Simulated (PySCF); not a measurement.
# C5H14NP2+, a complex of two parts: interaction energy, part 3 of 3

PySCF 2.14.0. Atoms count from 0, parts from 1. The steps go on from the part before.

## Step 9: Counterpoise and decomposition: 2.69 Å

What the job is given:

```
{"job": {"kind": "inter", "xc": "OLYP", "basis": "def2-SVP"}, "charge": 1, "multiplicity": 1, "parts": [{"atoms": "0-7", "charge": 0, "multiplicity": 1}, {"atoms": "8-21", "charge": 1, "multiplicity": 1}]}
C     -1.217605    -0.095670     0.159328
C      0.107021    -0.081144     0.032159
P      1.089734     1.268862     0.705800
P      2.999503     0.871311     0.113883
H     -1.751584     0.694549     0.661041
H     -1.811131    -0.901684    -0.239908
H      0.623450    -0.888091    -0.478909
H      2.829013    -0.304249    -0.609366
C      4.002769     3.394856     3.332725
N      4.088435     3.919310     1.962513
C      3.078029     4.960732     1.728207
C      5.443425     4.402546     1.661548
H      4.716313     2.584394     3.468852
H      3.001191     3.012988     3.521954
H      4.224198     4.184212     4.049878
H      3.877078     3.116821     1.318445
H      2.081507     4.552164     1.888447
H      3.237122     5.794774     2.410784
H      3.142616     5.325865     0.705182
H      6.164349     3.595209     1.776761
H      5.710411     5.211872     2.340540
H      5.495009     4.771443     0.639067
```

Level: OLYP/def2-SVP interaction energy, counterpoise and uncorrected, gas phase.

What it wrote:

```text
part 1, own basis, geometry of the cluster: E = -760.9876651765 (as before)

part 2, own basis, geometry of the cluster
coarse grid: 10520 points
cycle   1  E = -174.5831950243  dE =  3.218e-01  |g| = 4.052e-01  |ddm| = 3.399e+00
cycle   2  E = -174.5422552414  dE =  4.094e-02  |g| = 6.109e-01  |ddm| = 7.745e-01
cycle   3  E = -174.6220256119  dE = -7.977e-02  |g| = 7.330e-02  |ddm| = 4.369e-01
cycle   4  E = -174.6230886815  dE = -1.063e-03  |g| = 2.554e-02  |ddm| = 7.803e-02
cycle   5  E = -174.6232484911  dE = -1.598e-04  |g| = 3.882e-03  |ddm| = 2.663e-02
cycle   6  E = -174.6232524598  dE = -3.969e-06  |g| = 3.402e-04  |ddm| = 4.069e-03
final grid: 98336 points
cycle   7  E = -174.6337833455  dE = -4.246e-05  |g| = 1.158e-02  |ddm| = 4.032e-02
cycle   8  E = -174.6337522384  dE =  3.111e-05  |g| = 1.597e-02  |ddm| = 2.589e-02
cycle   9  E = -174.6338200330  dE = -6.779e-05  |g| = 5.894e-04  |ddm| = 1.481e-02
cycle  10  E = -174.6338201006  dE = -6.757e-08  |g| = 2.666e-04  |ddm| = 6.338e-04
cycle  11  E = -174.6338201150  dE = -1.442e-08  |g| = 5.034e-05  |ddm| = 2.172e-04
cycle  12  E = -174.6338201155  dE = -5.318e-10  |g| = 9.156e-06  |ddm| = 4.899e-05
converged SCF energy = -174.6338201155

part 1, own basis, relaxed alone: E = -760.9883220437 (as before)

part 2, own basis, relaxed alone: E = -174.6343412735 (as before)

cluster
final grid: 166096 points
cycle   1  E = -935.6236554171  dE =  2.913e-03  |g| = 1.822e-01  |ddm| = 8.793e-01
cycle   2  E = -935.5139361584  dE =  1.097e-01  |g| = 5.339e-01  |ddm| = 1.130e+00
cycle   3  E = -935.6338971007  dE = -1.200e-01  |g| = 1.099e-01  |ddm| = 8.664e-01
cycle   4  E = -935.6385455705  dE = -4.648e-03  |g| = 3.210e-02  |ddm| = 2.172e-01
cycle   5  E = -935.6389531994  dE = -4.076e-04  |g| = 1.195e-02  |ddm| = 5.818e-02
cycle   6  E = -935.6389916563  dE = -3.846e-05  |g| = 5.397e-03  |ddm| = 1.707e-02
cycle   7  E = -935.6390000157  dE = -8.359e-06  |g| = 9.502e-04  |ddm| = 5.453e-03
cycle   8  E = -935.6390003822  dE = -3.665e-07  |g| = 1.551e-04  |ddm| = 1.558e-03
cycle   9  E = -935.6390003899  dE = -7.632e-09  |g| = 4.368e-05  |ddm| = 3.059e-04
cycle  10  E = -935.6390003903  dE = -4.361e-10  |g| = 2.013e-05  |ddm| = 5.509e-05
converged SCF energy = -935.6390003903

part 1 in the basis of the cluster
final grid: 166096 points
cycle   1  E = -760.9889006651  dE = -1.243e-03  |g| = 2.854e-03  |ddm| = 1.921e-01
cycle   2  E = -760.9889022445  dE = -1.579e-06  |g| = 2.793e-03  |ddm| = 1.286e-02
cycle   3  E = -760.9889035614  dE = -1.317e-06  |g| = 2.047e-03  |ddm| = 5.916e-03
cycle   4  E = -760.9889047048  dE = -1.143e-06  |g| = 7.272e-04  |ddm| = 3.256e-03
cycle   5  E = -760.9889048473  dE = -1.425e-07  |g| = 5.086e-04  |ddm| = 1.767e-03
cycle   6  E = -760.9889049458  dE = -9.847e-08  |g| = 1.055e-04  |ddm| = 7.287e-04
cycle   7  E = -760.9889049493  dE = -3.571e-09  |g| = 2.944e-05  |ddm| = 1.907e-04
cycle   8  E = -760.9889049497  dE = -3.399e-10  |g| = 4.203e-06  |ddm| = 4.325e-05
converged SCF energy = -760.9889049497

part 2 in the basis of the cluster
final grid: 166096 points
cycle   1  E = -174.6341142470  dE = -2.954e-04  |g| = 5.515e-04  |ddm| = 7.992e-02
cycle   2  E = -174.6341142906  dE = -4.357e-08  |g| = 5.920e-04  |ddm| = 1.277e-03
cycle   3  E = -174.6341143615  dE = -7.091e-08  |g| = 1.928e-04  |ddm| = 5.993e-04
cycle   4  E = -174.6341143686  dE = -7.113e-09  |g| = 5.329e-05  |ddm| = 1.713e-04
cycle   5  E = -174.6341143692  dE = -6.519e-10  |g| = 1.029e-05  |ddm| = 5.325e-05
converged SCF energy = -174.6341143692

Interaction energy (kcal/mol)
  counterpoise      -10.028
  uncorrected       -10.997
  dispersion part     0.000
  deformation         0.739
  binding            -9.289

Decomposition of the uncorrected value (kcal/mol)
  electrostatic      -6.648
  Pauli               3.452
  orbital            -7.801
  dispersion          0.000

Charge of each part in the cluster: 0.040 0.960
```

Run time: 62 s. Hardware: 1 thread of Arm Neoverse N1, shared host; peak memory 0.58 GiB.

In short: -10.03 kcal/mol with counterpoise, basis-set superposition error 0.97.

## Step 10: Interaction energy: 3.23 Å

What the job is given:

```
{"job": {"kind": "inter", "xc": "OLYP", "basis": "def2-SVP"}, "charge": 1, "multiplicity": 1, "parts": [{"atoms": "0-7", "charge": 0, "multiplicity": 1}, {"atoms": "8-21", "charge": 1, "multiplicity": 1}]}
C     -1.217605    -0.095670     0.159328
C      0.107021    -0.081144     0.032159
P      1.089734     1.268862     0.705800
P      2.999503     0.871311     0.113883
H     -1.751584     0.694549     0.661041
H     -1.811131    -0.901684    -0.239908
H      0.623450    -0.888091    -0.478909
H      2.829013    -0.304249    -0.609366
C      4.178284     3.843958     3.573637
N      4.263950     4.368412     2.203425
C      3.253544     5.409834     1.969119
C      5.618940     4.851648     1.902461
H      4.891828     3.033497     3.709764
H      3.176706     3.462090     3.762867
H      4.399713     4.633314     4.290791
H      4.052593     3.565924     1.559358
H      2.257022     5.001267     2.129360
H      3.412637     6.243876     2.651697
H      3.318131     5.774967     0.946094
H      6.339864     4.044312     2.017674
H      5.885926     5.660975     2.581453
H      5.670524     5.220545     0.879979
```

Method: OLYP/def2-SVP interaction energy, counterpoise and uncorrected, gas phase.

What it wrote:

```text
part 1, own basis, geometry of the cluster: E = -760.9876651765 (as before)

part 2, own basis, geometry of the cluster: E = -174.6338201527 (as before)

part 1, own basis, relaxed alone: E = -760.9883220437 (as before)

part 2, own basis, relaxed alone: E = -174.6343412735 (as before)

cluster
final grid: 166096 points
cycle   1  E = -935.6267375197  dE =  2.134e-03  |g| = 1.407e-01  |ddm| = 7.247e-01
cycle   2  E = -935.5593028009  dE =  6.743e-02  |g| = 4.180e-01  |ddm| = 8.960e-01
cycle   3  E = -935.6328555142  dE = -7.355e-02  |g| = 8.689e-02  |ddm| = 6.839e-01
cycle   4  E = -935.6358512772  dE = -2.996e-03  |g| = 2.180e-02  |ddm| = 1.682e-01
cycle   5  E = -935.6360378737  dE = -1.866e-04  |g| = 8.760e-03  |ddm| = 4.047e-02
cycle   6  E = -935.6360581668  dE = -2.029e-05  |g| = 3.931e-03  |ddm| = 1.207e-02
cycle   7  E = -935.6360625234  dE = -4.357e-06  |g| = 6.645e-04  |ddm| = 3.987e-03
cycle   8  E = -935.6360627201  dE = -1.967e-07  |g| = 1.026e-04  |ddm| = 1.190e-03
cycle   9  E = -935.6360627238  dE = -3.680e-09  |g| = 2.275e-05  |ddm| = 2.153e-04
cycle  10  E = -935.6360627239  dE = -1.346e-10  |g| = 1.140e-05  |ddm| = 3.554e-05
converged SCF energy = -935.6360627239

part 1 in the basis of the cluster
final grid: 166096 points
cycle   1  E = -760.9883735989  dE = -7.129e-04  |g| = 2.166e-03  |ddm| = 1.519e-01
cycle   2  E = -760.9883745960  dE = -9.971e-07  |g| = 2.171e-03  |ddm| = 1.019e-02
cycle   3  E = -760.9883752628  dE = -6.668e-07  |g| = 1.741e-03  |ddm| = 4.849e-03
cycle   4  E = -760.9883761552  dE = -8.924e-07  |g| = 6.200e-04  |ddm| = 2.716e-03
cycle   5  E = -760.9883762519  dE = -9.674e-08  |g| = 3.832e-04  |ddm| = 1.410e-03
cycle   6  E = -760.9883763107  dE = -5.874e-08  |g| = 8.376e-05  |ddm| = 6.292e-04
cycle   7  E = -760.9883763133  dE = -2.617e-09  |g| = 2.090e-05  |ddm| = 1.485e-04
cycle   8  E = -760.9883763134  dE = -1.685e-10  |g| = 2.559e-06  |ddm| = 2.972e-05
converged SCF energy = -760.9883763134

part 2 in the basis of the cluster
final grid: 166096 points
cycle   1  E = -174.6339365623  dE = -1.181e-04  |g| = 2.892e-04  |ddm| = 4.132e-02
cycle   2  E = -174.6339365842  dE = -2.184e-08  |g| = 3.072e-04  |ddm| = 7.622e-04
cycle   3  E = -174.6339366030  dE = -1.884e-08  |g| = 1.034e-04  |ddm| = 3.113e-04
cycle   4  E = -174.6339366050  dE = -2.048e-09  |g| = 2.828e-05  |ddm| = 9.134e-05
cycle   5  E = -174.6339366052  dE = -1.980e-10  |g| = 4.467e-06  |ddm| = 2.925e-05
converged SCF energy = -174.6339366052

Interaction energy (kcal/mol)
  counterpoise       -8.628
  uncorrected        -9.151
  dispersion part     0.000
  deformation         0.739
  binding            -7.889

Decomposition of the uncorrected value (kcal/mol)
  electrostatic      -5.092
  Pauli               0.454
  orbital            -4.513
  dispersion          0.000

Charge of each part in the cluster: 0.020 0.980
```

Run time: 49 s. Hardware: 1 thread of Arm Neoverse N1, shared host; peak memory 0.57 GiB.

In short: -8.63 kcal/mol with counterpoise, basis-set superposition error 0.52.

## Step 11: Counterpoise and decomposition: 4.31 Å

What the job is given:

```
{"job": {"kind": "inter", "xc": "OLYP", "basis": "def2-SVP"}, "charge": 1, "multiplicity": 1, "parts": [{"atoms": "0-7", "charge": 0, "multiplicity": 1}, {"atoms": "8-21", "charge": 1, "multiplicity": 1}]}
C     -1.217605    -0.095670     0.159328
C      0.107021    -0.081144     0.032159
P      1.089734     1.268862     0.705800
P      2.999503     0.871311     0.113883
H     -1.751584     0.694549     0.661041
H     -1.811131    -0.901684    -0.239908
H      0.623450    -0.888091    -0.478909
H      2.829013    -0.304249    -0.609366
C      4.529314     4.742163     4.055462
N      4.614980     5.266616     2.685250
C      3.604574     6.308038     2.450944
C      5.969970     5.749852     2.384285
H      5.242858     3.931701     4.191589
H      3.527736     4.360294     4.244692
H      4.750743     5.531519     4.772615
H      4.403623     4.464128     2.041183
H      2.608052     5.899471     2.611185
H      3.763667     7.142080     3.133521
H      3.669161     6.673172     1.427919
H      6.690894     4.942516     2.499498
H      6.236956     6.559179     3.063278
H      6.021554     6.118749     1.361804
```

Level: OLYP/def2-SVP interaction energy, counterpoise and uncorrected, gas phase.

What it wrote:

```text
part 1, own basis, geometry of the cluster: E = -760.9876651765 (as before)

part 2, own basis, geometry of the cluster: E = -174.6338201336 (as before)

part 1, own basis, relaxed alone: E = -760.9883220437 (as before)

part 2, own basis, relaxed alone: E = -174.6343412735 (as before)

cluster
final grid: 166096 points
cycle   1  E = -935.6258298007  dE =  1.417e-03  |g| = 9.222e-02  |ddm| = 4.747e-01
cycle   2  E = -935.5967786294  dE =  2.905e-02  |g| = 2.749e-01  |ddm| = 5.972e-01
cycle   3  E = -935.6284436603  dE = -3.167e-02  |g| = 5.793e-02  |ddm| = 4.517e-01
cycle   4  E = -935.6297959459  dE = -1.352e-03  |g| = 1.292e-02  |ddm| = 1.100e-01
cycle   5  E = -935.6298620816  dE = -6.614e-05  |g| = 5.087e-03  |ddm| = 2.356e-02
cycle   6  E = -935.6298689437  dE = -6.862e-06  |g| = 2.097e-03  |ddm| = 6.566e-03
cycle   7  E = -935.6298701467  dE = -1.203e-06  |g| = 3.645e-04  |ddm| = 2.244e-03
cycle   8  E = -935.6298702108  dE = -6.407e-08  |g| = 5.772e-05  |ddm| = 7.206e-04
cycle   9  E = -935.6298702120  dE = -1.209e-09  |g| = 1.113e-05  |ddm| = 1.230e-04
cycle  10  E = -935.6298702121  dE = -4.206e-11  |g| = 4.793e-06  |ddm| = 2.160e-05
converged SCF energy = -935.6298702121

part 1 in the basis of the cluster
final grid: 166096 points
cycle   1  E = -760.9878642844  dE = -2.014e-04  |g| = 8.724e-04  |ddm| = 9.123e-02
cycle   2  E = -760.9878641553  dE =  1.291e-07  |g| = 1.273e-03  |ddm| = 4.993e-03
cycle   3  E = -760.9878644481  dE = -2.928e-07  |g| = 1.004e-03  |ddm| = 3.389e-03
cycle   4  E = -760.9878648742  dE = -4.261e-07  |g| = 2.028e-04  |ddm| = 1.598e-03
cycle   5  E = -760.9878648845  dE = -1.029e-08  |g| = 1.117e-04  |ddm| = 3.764e-04
cycle   6  E = -760.9878648880  dE = -3.509e-09  |g| = 2.512e-05  |ddm| = 1.337e-04
cycle   7  E = -760.9878648882  dE = -2.083e-10  |g| = 7.124e-06  |ddm| = 4.336e-05
converged SCF energy = -760.9878648882

part 2 in the basis of the cluster
final grid: 166096 points
cycle   1  E = -174.6338246550  dE = -5.053e-06  |g| = 2.175e-05  |ddm| = 8.503e-03
cycle   2  E = -174.6338246553  dE = -2.493e-10  |g| = 9.754e-06  |ddm| = 6.596e-05
converged SCF energy = -174.6338246553

Interaction energy (kcal/mol)
  counterpoise       -5.133
  uncorrected        -5.263
  dispersion part     0.000
  deformation         0.739
  binding            -4.394

Decomposition of the uncorrected value (kcal/mol)
  electrostatic      -3.580
  Pauli              -0.037
  orbital            -1.646
  dispersion          0.000

Charge of each part in the cluster: 0.004 0.996
```

It took 43 s on 1 thread of Arm Neoverse N1, shared host; peak memory 0.57 GiB.

Counterpoise interaction energy: -5.13 kcal/mol.

## Step 12: Interaction energy: 6.47 Å

What the job is given:

```
{"job": {"kind": "inter", "xc": "OLYP", "basis": "def2-SVP"}, "charge": 1, "multiplicity": 1, "parts": [{"atoms": "0-7", "charge": 0, "multiplicity": 1}, {"atoms": "8-21", "charge": 1, "multiplicity": 1}]}
C     -1.217605    -0.095670     0.159328
C      0.107021    -0.081144     0.032159
P      1.089734     1.268862     0.705800
P      2.999503     0.871311     0.113883
H     -1.751584     0.694549     0.661041
H     -1.811131    -0.901684    -0.239908
H      0.623450    -0.888091    -0.478909
H      2.829013    -0.304249    -0.609366
C      5.231374     6.538571     5.019112
N      5.317040     7.063025     3.648900
C      4.306633     8.104447     3.414594
C      6.672030     7.546261     3.347935
H      5.944918     5.728110     5.155239
H      4.229796     6.156703     5.208341
H      5.452803     7.327927     5.736265
H      5.105683     6.260537     3.004832
H      3.310112     7.695880     3.574834
H      4.465727     8.938489     4.097171
H      4.371221     8.469580     2.391569
H      7.392954     6.738925     3.463148
H      6.939016     8.355588     4.026928
H      6.723614     7.915158     2.325454
```

Level: OLYP/def2-SVP interaction energy, counterpoise and uncorrected, gas phase.

What it wrote:

```text
part 1, own basis, geometry of the cluster: E = -760.9876651765 (as before)

part 2, own basis, geometry of the cluster: E = -174.6338201527 (as before)

part 1, own basis, relaxed alone: E = -760.9883220437 (as before)

part 2, own basis, relaxed alone: E = -174.6343412735 (as before)

cluster
final grid: 166096 points
cycle   1  E = -935.6241636809  dE =  6.076e-04  |g| = 4.903e-02  |ddm| = 2.128e-01
cycle   2  E = -935.6163604329  dE =  7.803e-03  |g| = 1.434e-01  |ddm| = 3.181e-01
cycle   3  E = -935.6248776833  dE = -8.517e-03  |g| = 3.177e-02  |ddm| = 2.364e-01
cycle   4  E = -935.6252876067  dE = -4.099e-04  |g| = 6.662e-03  |ddm| = 5.931e-02
cycle   5  E = -935.6253055839  dE = -1.798e-05  |g| = 2.263e-03  |ddm| = 1.150e-02
cycle   6  E = -935.6253070538  dE = -1.470e-06  |g| = 7.296e-04  |ddm| = 2.705e-03
cycle   7  E = -935.6253071960  dE = -1.423e-07  |g| = 1.422e-04  |ddm| = 9.295e-04
cycle   8  E = -935.6253072060  dE = -9.972e-09  |g| = 2.537e-05  |ddm| = 3.009e-04
cycle   9  E = -935.6253072063  dE = -2.378e-10  |g| = 4.922e-06  |ddm| = 5.465e-05
converged SCF energy = -935.6253072063

part 1 in the basis of the cluster
final grid: 166096 points
cycle   1  E = -760.9876652420  dE = -2.384e-07  |g| = 6.562e-06  |ddm| = 3.071e-03
cycle   2  E = -760.9876652419  dE =  8.367e-11  |g| = 1.624e-05  |ddm| = 3.657e-05
converged SCF energy = -760.9876652419

part 2 in the basis of the cluster
final grid: 166096 points
cycle   1  E = -174.6338200970  dE = -1.944e-09  |g| = 9.629e-06  |ddm| = 2.389e-04
cycle   2  E = -174.6338200970  dE =  1.478e-11  |g| = 1.300e-05  |ddm| = 2.166e-05
converged SCF energy = -174.6338200970

Interaction energy (kcal/mol)
  counterpoise       -2.398
  uncorrected        -2.398
  dispersion part     0.000
  deformation         0.739
  binding            -1.659

Decomposition of the uncorrected value (kcal/mol)
  electrostatic      -2.062
  Pauli              -0.000
  orbital            -0.336
  dispersion          0.000

Charge of each part in the cluster: -0.000 1.000
```

Run time: 34 s. Hardware: 1 thread of Arm Neoverse N1, shared host; peak memory 0.58 GiB.

In short: -2.40 kcal/mol with counterpoise, basis-set superposition error 0.00.

## Step 13: Energy against distance

Energies in kcal/mol, with wall time:

```tsv
distance	counterpoise	BSSE	electrostatic	Pauli	orbital	time
1.73 Å	7.45	2.22	-20.52	61.79	-36.04	96 s
1.83 Å	1.16	1.98	-17.14	45.31	-28.99	73 s
1.94 Å	-3.09	1.79	-14.49	33.16	-23.55	62 s
2.05 Å	-5.91	1.64	-12.42	24.23	-19.35	69 s
2.16 Å	-7.75	1.52	-10.82	17.68	-16.12	59 s
2.26 Å	-8.90	1.41	-9.56	12.86	-13.62	58 s
2.37 Å	-9.59	1.30	-8.57	9.33	-11.66	58 s
2.69 Å	-10.03	0.97	-6.65	3.45	-7.80	62 s
3.23 Å	-8.63	0.52	-5.09	0.45	-4.51	49 s
4.31 Å	-5.13	0.13	-3.58	-0.04	-1.65	43 s
6.47 Å	-2.40	0.00	-2.06	0.00	-0.34	34 s
```

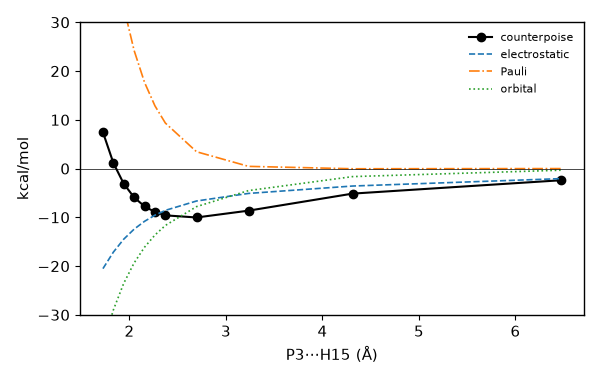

Interaction energy and its terms along the rigid scan.

## Step 14: What came out

What follows sums up all 3 parts.

| quantity | value |
| --- | --- |
| lowest point of the scan | -10.03 kcal/mol at 2.69 Å |

What this shows: Along the rigid scan the energy is lowest at P3···H15 = 2.69 Å (-10.03 kcal/mol), and -2.40 remains at 6.47 Å.
